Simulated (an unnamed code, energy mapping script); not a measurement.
**ScNiO2 in the infinite layer structure: energy mapping under PBE+U with a computed U**

How strongly do the moments of ScNiO2 in the infinite layer structure couple under PBE+U with a computed U? The plan is to run several orders and fit a Heisenberg model.

Calculated with the unnamed code; PBE with U on Ni d by linear response, ortho-atomic projectors; plane waves, U on orthogonalised atomic orbitals unless named otherwise, collinear spin, no spin–orbit coupling.

## 1. The starting structure

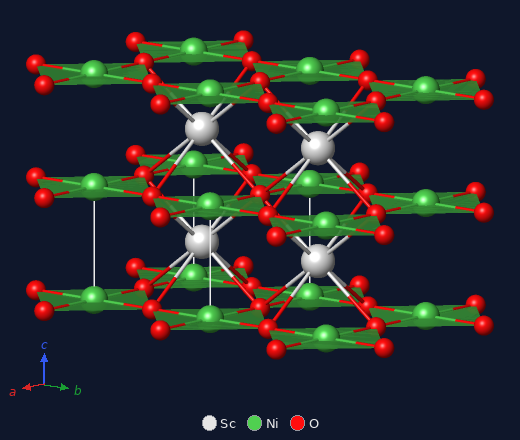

The starting structure, seen from a free direction (scandium white, nickel green, oxygen red). 1×2×2 cells are drawn. Some periodic images of atoms are drawn too.

Coordinates:

```cif
data_structure
_symmetry_space_group_name_H-M 'P 1'
_symmetry_Int_Tables_number 1
_cell_length_a 3.8306
_cell_length_b 3.8306
_cell_length_c 2.8823
_cell_angle_alpha 90.000
_cell_angle_beta 90.000
_cell_angle_gamma 90.000
_cell_volume 42.29
loop_
_atom_site_label
_atom_site_type_symbol
_atom_site_fract_x
_atom_site_fract_y
_atom_site_fract_z
_atom_site_occupancy
Sc1 Sc 0.50000 0.50000 0.50000 1
Ni2 Ni 0.00000 0.00000 0.00000 1
O3 O 0.50000 0.00000 0.00000 1
O4 O 0.00000 0.50000 0.00000 1
```

This cell was built for the study (infinite layer prototype, lattice guessed from radii), not taken from an experiment; the compound need not form in this structure.

The cell was relaxed beforehand in the unnamed code under PBE with U = 6 eV on Ni d, ortho-atomic projectors, from parallel moments.

With a computed U no number in the result is fitted to experiment, though U carries the errors of its own one-shot run.

## 2. The Hubbard U from the response of the shell

A small shift of the shell's potential moves charge, once with all else frozen (χ₀) and once with the crystal screening it (χ); U is the difference of their inverses, taken as matrices. The response is summed over a mesh of wavevectors, so that a shifted site feels less of its own images.

Input file input.yaml:

```yaml
crystal:
  lattice:
    - [3.830613561, 0.0, 0.0]
    - [0.0, 3.830613561, 0.0]
    - [0.0, 0.0, 5.764666698]
  atoms:
    - { symbol: Sc, position: [0.5, 0.5, 0.25] }
    - { symbol: Sc, position: [0.5, 0.5, 0.75] }
    - { symbol: Ni, position: [0.0, 0.0, 0.0], spin: 2.0 }
    - { symbol: Ni, position: [0.0, 0.0, 0.5], spin: -2.0 }
    - { symbol: O, position: [0.5, 0.0, 0.0] }
    - { symbol: O, position: [0.5, 0.0, 0.5] }
    - { symbol: O, position: [0.0, 0.5, 0.0] }
    - { symbol: O, position: [0.0, 0.5, 0.5] }
magnetization:
  spin_polarized: true
kpoints:
  mp_grid: { grid: [8, 8, 4] }
hamiltonian:
  xc: pbe
  hubbard:
    sites: [{ species: Ni, l: d, u_eff: linear-response }]
    projectors: ortho-atomic
    lr: { qmesh: [2, 2, 2], qmesh_shift: [0.5, 0.5, 0.5] }
scf:
  occupations: { method: fermi_dirac, width: 0.05 }
output:
  eigenvalues: true
```

Command:

```
> dft run input.yaml --threads 4 --pin off --max-ram 8192MiB --backend cpu --events-out ev --progress --plain --runs-dir out
```

Numbers of over 12 decimals in the logs are rounded to 6 here.

Log:

```text
Engine: dft, aarch64-unknown-linux-gnu
Pseudopotentials: kind: paw
Pseudopotential: Sc, paw, valence charge 11, recommended cutoff 420 eV (normal), Sc.paw
Pseudopotential: Ni, paw, valence charge 18, recommended cutoff 420 eV (normal), Ni.paw
Pseudopotential: O, paw, valence charge 6, recommended cutoff 420 eV (normal), O.paw
Functional definition: PBE
  parameter kappa = 0.804
  parameter beta = 0.066725
  exchange = pbe_x(kappa = kappa, mu = beta*pi^2/3)
  correlation = pbe_c(beta = beta)
davidson cushion auto → off  (block headroom 11 ≥ Hubbard manifold empty extent 2; pin scf.eigensolver.cushion to override)
LR-U cycle 1: input U_eff = [0.000, 0.000] eV
Crystal: 8 atoms, lattice volume = 84.588 Å³
Basis set: ecut = 420 eV, 1651 PW (Γ)
Bands: 52, of which v1, the nominal top of the filled ones, is band 41 counted from 1 (40 counted from 0)
Symmetry: 16 space group operations
Space group: P4/mmm (ITA 123), of the structure as read, at distance tolerance 4.4e-5 Å
Magnetic group: BNS 123.348 (UNI 1008), of the structure as read, at distance tolerance 4.4e-5 Å
k-points: 45 of 256
Non-local potential: Sc, projectors of the file, l = 0: 3, l = 1: 2, l = 2: 3, l = 3: 1
Non-local potential: Ni, projectors of the file, l = 0: 3, l = 1: 2, l = 2: 3, l = 3: 1
Non-local potential: O, projectors of the file, l = 0: 2, l = 1: 2, l = 2: 1
PAW form: soft (Blöchl's): semilocal exchange-correlation on the pseudo side does not see the compensation charge
PAW one-centre angular grid: Sc, 590 points (default); XC on 64 Gauss nodes
PAW one-centre angular grid: Ni, 590 points (default); XC on 64 Gauss nodes
PAW one-centre angular grid: O, 110 points (default); XC on 64 Gauss nodes
Initial density: superposition of atomic densities (chi_scale 0.1, normalization cell, long waves kept (reshape's long-wave potential 0.00 eV rms))
Starting moments: Σ|m| = 4 μB on 2 of 8 sites
Starting magnetic order: antiferromagnet; a translation exchanges its spin sublattices: spin-degenerate at every k-point
Initial wavefunctions: pseudopotential atomic-orbital guess
Functional: x = pbe(κ = 0.804, μ = 0.219515), c = pbe(β = 0.066725)
iter 1 solved again at ethr=5.93e-2 eV; its pass at ethr=1.00e-1 eV (dr2=4.86e1 eV) is discarded
SCF iter   1: F=—  HF=-18232.456033 eV  |F-HF|=—  |Δ(HF+E_count)|=         —  Δρ=1.82e-1 (↑1.82e-1 ↓1.82e-1)  dr2=4.83e1  dr2_m=1.10e1  M=0.000 μB ∫|m|=0.643 μB  β_m=0.30  ethr=5.93e-2  ⟨swp⟩=2.0  Hψ=10717  notcnv=0
preconditioner: auto → Kerker (q_TF=auto, 2.714 Å⁻¹)  [metal: Δε(μ)=0.023 eV  Ē_g=13.433 eV  σ=0.050 eV  W_gap=0.11  n_scr=28 (ndim 8)  ℏωp=31.8 eV  f_vac=0.000  D(μ)=1.87/eV (n_scr^D=14)]
spin=Collinear: Kerker preconditioning applied to the charge; magnetization (m = ρ↑ − ρ↓) channel mixes plain (no charge-response kernel on spin).
iter 2 solved again at ethr=2.64e-3 eV; its pass at ethr=5.88e-2 eV (dr2=2.16e0 eV) is discarded
SCF iter   2: F=—  HF=-18226.432945 eV  |F-HF|=—  |Δ(HF+E_count)|=    6.02e0  Δρ=6.88e-2 (↑6.88e-2 ↓6.88e-2)  dr2=2.09e0  dr2_m=2.20e0  M=0.000 μB ∫|m|=1.471 μB  β_m=0.30  ethr=2.64e-3  ⟨swp⟩=3.4  Hψ=9966  notcnv=0  defer=3
SCF iter   3: F=—  HF=-18226.172119 eV  |F-HF|=—  |Δ(HF+E_count)|=   2.61e-1  Δρ=5.74e-2 (↑5.74e-2 ↓5.74e-2)  dr2=2.79e0  dr2_m=1.92e0  M=0.000 μB ∫|m|=1.137 μB  β_m=0.30  ethr=2.55e-3  ⟨swp⟩=3.6  Hψ=5277  notcnv=0  defer=2
SCF iter   4: F=—  HF=-18225.938218 eV  |F-HF|=—  |Δ(HF+E_count)|=   2.34e-1  Δρ=3.55e-2 (↑3.55e-2 ↓3.55e-2)  dr2=3.21e-1  dr2_m=7.52e-1  M=0.000 μB ∫|m|=1.246 μB  β_m=0.30  ethr=2.55e-3  ⟨swp⟩=3.0  Hψ=4770  notcnv=0  defer=1
SCF iter   5: F=—  HF=-18226.012237 eV  |F-HF|=—  |Δ(HF+E_count)|=   7.40e-2  Δρ=2.34e-2 (↑2.34e-2 ↓2.34e-2)  dr2=1.10e-1  dr2_m=3.79e-1  M=0.000 μB ∫|m|=1.240 μB  β_m=0.30  ethr=3.92e-4  ⟨swp⟩=4.2  Hψ=6483  notcnv=0  defer=1
SCF iter   6: F=—  HF=-18226.034637 eV  |F-HF|=—  |Δ(HF+E_count)|=   2.24e-2  Δρ=1.85e-2 (↑1.85e-2 ↓1.85e-2)  dr2=6.51e-2  dr2_m=2.43e-1  M=0.000 μB ∫|m|=1.189 μB  β_m=0.30  ethr=1.34e-4  ⟨swp⟩=3.2  Hψ=5124  notcnv=0  defer=2
Mixer restart at iter 6: flushing history
spin-set hold released at iteration 6 (site moments contracting): the magnetisation degrees of freedom join the quasi-Newton model from the next iteration; the mixer history was flushed
SCF iter   7: F=—  HF=-18226.053097 eV  |F-HF|=—  |Δ(HF+E_count)|=   1.85e-2  Δρ=1.56e-2 (↑1.56e-2 ↓1.56e-2)  dr2=2.36e-2  dr2_m=1.84e-1  M=0.000 μB ∫|m|=1.113 μB  β_m=0.65  ethr=7.94e-5  ⟨swp⟩=3.4  Hψ=4892  notcnv=0  defer=2
[...]
SCF 1 converged in 22 iterations: F = -18226.084091 eV  dr2 = 1.59e-12
[...]
LR-U reference ψ shed before the perturbed-orbit SCFs — 0.12 GiB of wavefunction and exchange-operator storage released
NSCF: frozen V_eff on 45 k-points
NSCF: frozen V_eff on 288 k-points
DFPT response loops at q = (0.25, 0.25, 0.25) (fractional): preconditioner auto → Kerker (q_TF=auto, 2.714 Å⁻¹) (partly filled bands, converged f_vac=0.000); β = 1.00, the filter's whole step (`scf.mixing.beta` (0.30) is not read by the response loops under this deck's `scf.mixing.preconditioner`; to damp them name `kerker` or `kerker_dos`, under which they read `scf.mixing.beta`, and type it under 1.00, their step now; both keys bind the ground state too); Broyden in place of MSR1
LR-U cycle 1: largest |computed − input| of the U and V asked for = 7.6569 eV
LR-U result after 1 cycle(s), on the 2×2×2 q mesh at shift [0.5, 0.5, 0.5]:
  orbit [2]: n₀ = 8.7067, χ₀ = -0.7788 eV⁻¹, χ = -0.1119 eV⁻¹, U = 7.657 eV, projected Ū = 7.657 eV over the magnetic orbit of site 2 (written back: yes)
  orbit [3]: n₀ = 8.7067, χ₀ = -0.7788 eV⁻¹, χ = -0.1119 eV⁻¹, U = 7.657 eV, projected Ū = 7.657 eV over the magnetic orbit of site 2 (written back: yes)
  q = [0.2500, 0.2500, 0.2500], weight 1.0000: sites [2] shifted on 144 pairs of k-points with 52 bands, 14 passes, the loops' stops and last bands leave some 5.0e-5 eV⁻¹ in χ
[...]
spin=Collinear: Kerker preconditioning applied to the charge; magnetization (m = ρ↑ − ρ↓) channel mixes plain (no charge-response kernel on spin).
[...]
spin-set hold released at iteration 6 (site moments contracting): the magnetisation degrees of freedom join the quasi-Newton model from the next iteration; the mixer history was flushed
[...]
SCF 2 converged in 15 iterations: F = -18221.499415 eV  dr2 = 2.51e-8
[...]
SCF converged after 15 iterations
Magnetization: 0.0000 μB (41.0000 up, 41.0000 down)
Absolute magnetization: 1.8459 μB (∫|ρ↑−ρ↓|, with the PAW one-centre terms)
Spin contamination: 0.8246 ħ² per cell (⟨S²⟩ above its minimum at these occupations)
Per-site moments (μB) at R_I (Å): [(1.390002470309718e-17, 0.988741), (-1.3902469013019412e-17, 0.988741), (0.789530, 0.790064), (-0.789530, 0.790064), (-0.021819, 0.790064), (0.021819, 0.790064), (-0.021819, 0.790064), (0.021819, 0.790064)]
Free energy (F): -18221.499415 eV
Harris-Foulkes:  -18221.499415 eV  (|F-HF|=6.30e-9)
Internal energy: -18221.479603 eV  (E = F + TS)
E sigma→0 (E₀):  -18221.489509 eV
Entropy (-TS):   -0.019812 eV (-2.476 meV/atom)
Fermi energy:    13.542682 eV
--- Per-component energies (eV) ---
  E_band       = -929.048344
  E_kinetic    = 1790.806516
  E_local      = -10964.136375  (includes V_loc(G=0)·N_el)
  E_nonlocal   = 1652.610569
  E_hartree    = 4480.395695
  E_xc         = -673.858408
  E_vxc        = -854.424647  (∫ρ·V_xc dr)
  E_hubbard    = 3.438060  (on-site DFT+U / exact-exchange correction)
  E_vhub       = -60.368790  (the Hubbard potential's part of the band-sum identity)
  E_paw        = -5819.215800  (= ΣΔE_a)
  E_vpaw       = -1454.328399  (= ΣTr[D̂ρ^β])
  E_aug_tail   = 0.010548  (compensation charges beyond the density's cutoff)
  E_ewald      = -8691.530409
  E_smearing   = -0.019812  (= −TS)
  E_closure    = -0.000000  (closes the sum)
  Σ components = -18221.499415   (vs F -18221.499415, Δ=0.00e0)
--- Band table (eV; the first three rows and the last of 90) ---
  k-point 0 ↑: bands = [... 37 lower, 10.3369, 10.3369, 10.9873, 11.5363, 12.6453, 15.2127, 15.3257, 15.3698, ... 7 higher]
  k-point 1 ↑: bands = [... 37 lower, 10.3439, 10.3439, 10.4278, 11.3786, 13.1423, 15.2278, 15.3083, 15.8124, ... 7 higher]
  k-point 2 ↑: bands = [... 37 lower, 10.3296, 10.3296, 10.4287, 11.1532, 14.4285, 14.4444, 15.2594, 15.2742, ... 7 higher]
  k-point 44 ↓: bands = [... 37 lower, 11.4828, 11.8554, 11.8554, 14.9037, 15.1106, 15.2068, 15.2488, 15.2548, ... 7 higher]
Occupation matrices written to <dir>
```

Run time: 2.5 min. Hardware: 4 threads of Arm Neoverse V2, shared host; peak memory 2.2 GiB.

Bare and screened response, and U:

| site | electrons | χ₀ (1/eV) | χ (1/eV) | U (eV) |
| --- | --- | --- | --- | --- |
| Ni3 | 8.707 | -0.7788 | -0.1119 | 7.66 |
| Ni4 | 8.707 | -0.7788 | -0.1119 | 7.66 |

For Ni3 the on-site elements alone give 1/χ₀ − 1/χ = 7.65 eV, the inverses of the full matrices 7.66 eV, and the program reports 7.66 eV. The state, moments and gap printed next belong to the closing SCF at this U.

The mean over each element's sites is typed into the runs below, where the first set of runs used U = 6 eV on Ni d, ortho-atomic projectors.

## 3. Seed run in the crystal's own cell

A corrected shell can settle in several orbital fillings. One parallel run, with an occupation width a fifth wider than the orders use, therefore is to supply the occupation matrices. All orders start from them.

Input file input.yaml:

```yaml
crystal:
  lattice:
    - [3.830613561, 0.0, 0.0]
    - [0.0, 3.830613561, 0.0]
    - [0.0, 0.0, 2.882333349]
  atoms:
    - { symbol: Sc, position: [0.5, 0.5, 0.5] }
    - { symbol: Ni, position: [0.0, 0.0, 0.0], spin: 2.0 }
    - { symbol: O, position: [0.5, 0.0, 0.0] }
    - { symbol: O, position: [0.0, 0.5, 0.0] }
magnetization:
  spin_polarized: true
kpoints:
  mp_grid: { grid: [10, 10, 12] }
hamiltonian:
  xc: pbe
  hubbard:
    sites: [{ species: Ni, l: d, u_eff: 7.66 }]
    projectors: ortho-atomic
scf:
  occupations: { method: fermi_dirac, width: 0.06 }
output:
  eigenvalues: true
```

Log:

```text
[...]
Crystal: 4 atoms, lattice volume = 42.294 Å³
Basis set: ecut = 420 eV, 809 PW (Γ)
Bands: 26, of which v1, the nominal top of the filled ones, is band 21 counted from 1 (20 counted from 0)
Symmetry: 16 space group operations
[...]
k-points: 147 of 1200
[...]
Starting moments: Σ|m| = 2 μB on 1 of 4 sites
[...]
SCF iter   1: F=—  HF=-9112.609003 eV  |F-HF|=—  |Δ(HF+E_count)|=         —  Δρ=2.59e-1 (↑5.35e-2 ↓2.59e-1)  dr2=2.84e1  dr2_m=5.07e0  M=0.406 μB ∫|m|=0.481 μB  β_m=0.30  ethr=3.10e-3  ⟨swp⟩=4.5  Hψ=26179  notcnv=0
[...]
SCF iter  23: F=-9110.759621 eV  HF=-9110.759621 eV  |F-HF|=1.96e-9  |Δ(HF+E_count)|=   1.21e-8  Δρ=2.15e-6 (↑2.15e-6 ↓1.55e-6)  dr2=3.60e-9  dr2_m=1.64e-10  M=0.773 μB ∫|m|=0.944 μB  ethr=1.77e-11  ⟨swp⟩=1.5  Hψ=23587  notcnv=0
SCF 1 converged in 23 iterations: F = -9110.759621 eV  dr2 = 3.60e-9
[...]
Symmetry: 1 space group operations
k-points: 604 of 1200 (time reversal used)
[...]
SCF 2 converged in 15 iterations: F = -9110.759621 eV  dr2 = 8.70e-9
an SCF from ferromagnetic starting moments (0.00, 2.00, 0.00, 0.00 Bohr magnetons, atom by atom) closed no lower than the state that the run had reached (+0.00 meV in free energy), which stands; the SCF set out from the atoms and, under a Hubbard term, can stand on another filling of the shells than the run's state, so that by this SCF it is not known whether that order lies lower
SCF converged after 23 iterations
an eigenvalue changed by more than its tolerance at an iteration that met the thresholds in force, so the SCF went on 1 time: the last check found none over its tolerance
Magnetization: 0.7734 μB (20.8867 up, 20.1133 down)
Absolute magnetization: 0.9429 μB (∫|ρ↑−ρ↓|, with the PAW one-centre terms)
[...]
Per-site moments (μB) at R_I (Å): [(-0.00209032, 0.988741), (0.793049, 0.790064), (-0.023554, 0.790064), (-0.023554, 0.790064)]
Free energy (F): -9110.759621 eV
[...]
Internal energy: -9110.750640 eV  (E = F + TS)
E sigma→0 (E₀):  -9110.755130 eV
Entropy (-TS):   -0.008982 eV (-2.245 meV/atom)
Fermi energy:    13.537368 eV
[...]
--- Band table (eV; the first three rows and the last of 294) ---
  k-point 0 ↑: bands = [... 17 lower, 10.2304, 10.3536, 10.3536, 10.9934, 12.5938, 15.1974, 15.3997, 15.6053, ... 1 higher]
  k-point 1 ↑: bands = [... 17 lower, 10.1797, 10.3359, 10.3359, 10.7267, 12.8307, 15.2052, 15.6142, 15.7990, ... 1 higher]
  k-point 2 ↑: bands = [... 17 lower, 10.1443, 10.2218, 10.2962, 10.2962, 13.4765, 15.2270, 16.0933, 16.2700, ... 1 higher]
  k-point 146 ↓: bands = [... 17 lower, 11.7174, 11.7174, 12.7351, 12.9320, 14.9548, 14.9548, 15.5632, 16.3865, ... 1 higher]
Occupation matrices written to <dir>
```

It took 71 s on 4 threads; peak memory 1.5 GiB; 4.4 min of CPU time.

Read from the output:

* final state: ferromagnetic
* electrons in the corrected shells: 8.784 e
* largest moment: 0.793 μB

## 4. Order 1: parallel, cell A of 8 atoms

Each cell gets its own parallel run on the same mesh, so that most of the mesh error cancels in the differences.

Input file input.yaml:

```yaml
crystal:
  lattice:
    - [3.830613561, 0.0, 0.0]
    - [0.0, 3.830613561, 0.0]
    - [0.0, 0.0, 5.764666698]
  atoms:
    - { symbol: Sc, position: [0.5, 0.5, 0.25] }
    - { symbol: Sc, position: [0.5, 0.5, 0.75] }
    - { symbol: Ni, position: [0.0, 0.0, 0.0], spin: 2.0 }
    - { symbol: Ni, position: [0.0, 0.0, 0.5], spin: 2.0 }
    - { symbol: O, position: [0.5, 0.0, 0.0] }
    - { symbol: O, position: [0.5, 0.0, 0.5] }
    - { symbol: O, position: [0.0, 0.5, 0.0] }
    - { symbol: O, position: [0.0, 0.5, 0.5] }
magnetization:
  spin_polarized: true
kpoints:
  mp_grid: { grid: [10, 10, 6] }
hamiltonian:
  xc: pbe
  hubbard:
    sites:
      - { species: Ni, l: d, u_eff: 7.66 }
      - { site: 2, l: d, u_eff: 7.66, starting_ns: [{ spin: up, occupation_matrix: ni2_major }, { spin: down, occupation_matrix: ni2_minor }] }
      - { site: 3, l: d, u_eff: 7.66, starting_ns: [{ spin: up, occupation_matrix: ni2_major }, { spin: down, occupation_matrix: ni2_minor }] }
    projectors: ortho-atomic
    occupation_matrices:
      ni2_major:
        matrix:
          - [0.937, 0.0, 0.0, 0.0, 0.0]
          - [0.0, 0.983, 0.0, 0.0, 0.0]
          - [0.0, 0.0, 0.983, 0.0, 0.0]
          - [0.0, 0.0, 0.0, 0.907, 0.0]
          - [0.0, 0.0, 0.0, 0.0, 0.986]
      ni2_minor:
        matrix:
          - [0.913, 0.0, 0.0, 0.0, 0.0]
          - [0.0, 0.978, 0.0, 0.0, 0.0]
          - [0.0, 0.0, 0.978, 0.0, 0.0]
          - [0.0, 0.0, 0.0, 0.136, 0.0]
          - [0.0, 0.0, 0.0, 0.0, 0.983]
scf:
  occupations: { method: fermi_dirac, width: 0.05 }
output:
  eigenvalues: true
```

Log:

```text
[...]
Crystal: 8 atoms, lattice volume = 84.588 Å³
Basis set: ecut = 420 eV, 1651 PW (Γ)
Bands: 52, of which v1, the nominal top of the filled ones, is band 41 counted from 1 (40 counted from 0)
Symmetry: 32 space group operations
[...]
k-points: 84 of 600
[...]
Starting moments: Σ|m| = 4 μB on 2 of 8 sites
[...]
SCF iter   1: F=—  HF=-18228.182040 eV  |F-HF|=—  |Δ(HF+E_count)|=         —  Δρ=2.03e-1 (↑4.77e-2 ↓2.03e-1)  dr2=3.50e1  dr2_m=5.53e0  M=1.783 μB ∫|m|=1.808 μB  β_m=0.30  ethr=3.10e-3  ⟨swp⟩=5.9  Hψ=27059  notcnv=0
[...]
SCF iter  15: F=-18221.516480 eV  HF=-18221.516480 eV  |F-HF|=1.10e-9  |Δ(HF+E_count)|=   2.77e-8  Δρ=1.48e-6 (↑9.84e-7 ↓1.48e-6)  dr2=2.31e-9  dr2_m=6.82e-10  M=1.548 μB ∫|m|=1.888 μB  ethr=6.91e-11  ⟨swp⟩=1.4  Hψ=21888  notcnv=0
SCF 1 converged in 15 iterations: F = -18221.516480 eV  dr2 = 2.31e-9
[...]
SCF converged after 15 iterations
Magnetization: 1.5484 μB (41.7742 up, 40.2258 down)
Absolute magnetization: 1.8866 μB (∫|ρ↑−ρ↓|, with the PAW one-centre terms)
[...]
Per-site moments (μB) at R_I (Å): [(-0.00187353, 0.988741), (-0.00187353, 0.988741), (0.793363, 0.790064), (0.793363, 0.790064), (-0.023475, 0.790064), (-0.023475, 0.790064), (-0.023475, 0.790064), (-0.023475, 0.790064)]
Free energy (F): -18221.516480 eV
[...]
Internal energy: -18221.503821 eV  (E = F + TS)
E sigma→0 (E₀):  -18221.510150 eV
Entropy (-TS):   -0.012658 eV (-1.582 meV/atom)
Fermi energy:    13.537236 eV
[...]
--- Specified on-site occupations, and those of the state reported ---
  electrons in the specified blocks: 17.5680 specified, 17.5673 found
  site 2 (l=d) ↓: largest change of an orbital's occupation 0.0005; electrons 3.9880 specified, 3.9873 found; spectral distance 0.0008
[...]
site 2 (l=d) ↑: largest change of an orbital's occupation 0.0004; electrons 4.7960 specified, 4.7963 found; spectral distance 0.0005
[...]
--- Band table (eV; the first three rows and the last of 168) ---
  k-point 0 ↑: bands = [... 37 lower, 10.2304, 10.3536, 10.3536, 10.9933, 11.0599, 12.5922, 15.1966, 15.3225, ... 7 higher]
  k-point 1 ↑: bands = [... 37 lower, 10.1976, 10.3359, 10.3359, 10.7267, 10.9695, 12.8291, 15.2044, 15.3134, ... 7 higher]
  k-point 2 ↑: bands = [... 37 lower, 10.2187, 10.2224, 10.2962, 10.2962, 10.7334, 13.4749, 15.2261, 15.2890, ... 7 higher]
  k-point 83 ↓: bands = [... 37 lower, 11.8633, 11.8633, 11.8633, 15.1966, 15.1966, 15.2436, 15.2436, 15.8293, ... 7 higher]
Occupation matrices written to <dir>
```

Wall time 16 s (4 threads); peak memory 0.89 GiB; 61 s of CPU time.

Spin moment in the sphere by atom:

| atom | spin moment in the sphere (μB) |
| --- | --- |
| Sc1 | -0.002 |
| Sc2 | -0.002 |
| Ni3 | 0.793 |
| Ni4 | 0.793 |
| O5 | -0.023 |
| O6 | -0.023 |
| O7 | -0.023 |
| O8 | -0.023 |

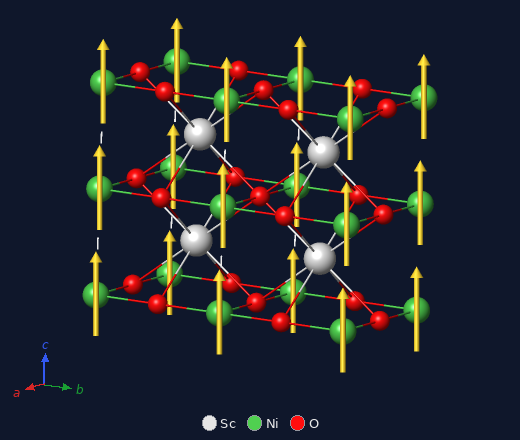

Spin moment in the sphere as arrows, the longest 0.793 μB. Up and down stand for the sign. Arrows give size and sign along the axis of quantisation, drawn up and down the page. 1×2×1 cells are drawn. Some periodic images of atoms are drawn too.

The run ends ferromagnetic.

(Continued in part 2 of 3.)

[Logs and program files are shortened in this print: banners, set-up blocks, solver, clock and traceback lines can be left out without a mark of their own.]

[Logs are printed without paths, hosts, clocks, repeated set-up lines and the standing remarks that a program may print on its own settings, such as how far it seeks lower states.]

[Hosts, paths, dates, database ids (printed as entryN), source tags and the programs' standing remarks are cut or masked in the printed files.]

[Where a cell is said to come from a database of computed structures, the database is the Materials Project.]
